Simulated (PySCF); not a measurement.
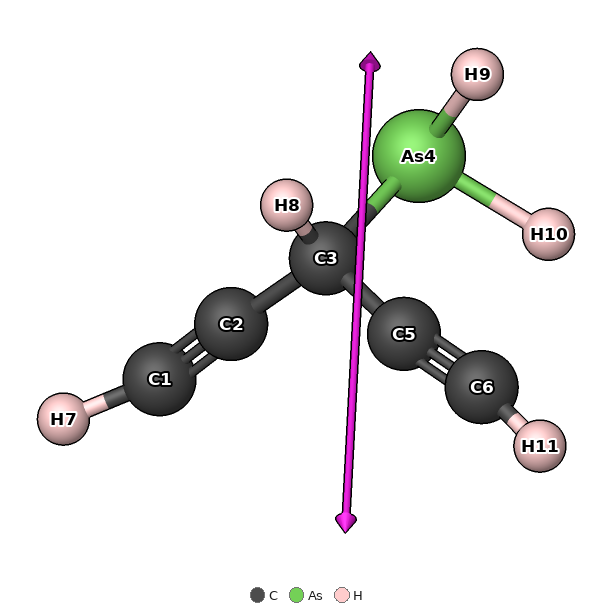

The double arrow shows the direction of the transition dipole to excited singlet state 4 (its length means nothing). Geometry: a distorted geometry made from a computed GFN2-xTB structure, not a minimum. Method: TDDFT CAM-B3LYP/def2-SVPD, vertical, gas phase, core orbitals frozen in the response (PySCF 2.14.0).

Question: Give its energy, strength and character.

Answer: 6.24 eV (199 nm), oscillator strength 0.093, mainly HOMO → LUMO+2 (weight 0.55); transition dipole 1.98 D.

Run time: the TDDFT CAM-B3LYP/def2-SVPD run behind this (11 atoms in its input) took 26 s (wall time) on one thread of Arm Neoverse V1, with a peak memory of 0.87 GiB. The host was shared, so the time is rough.
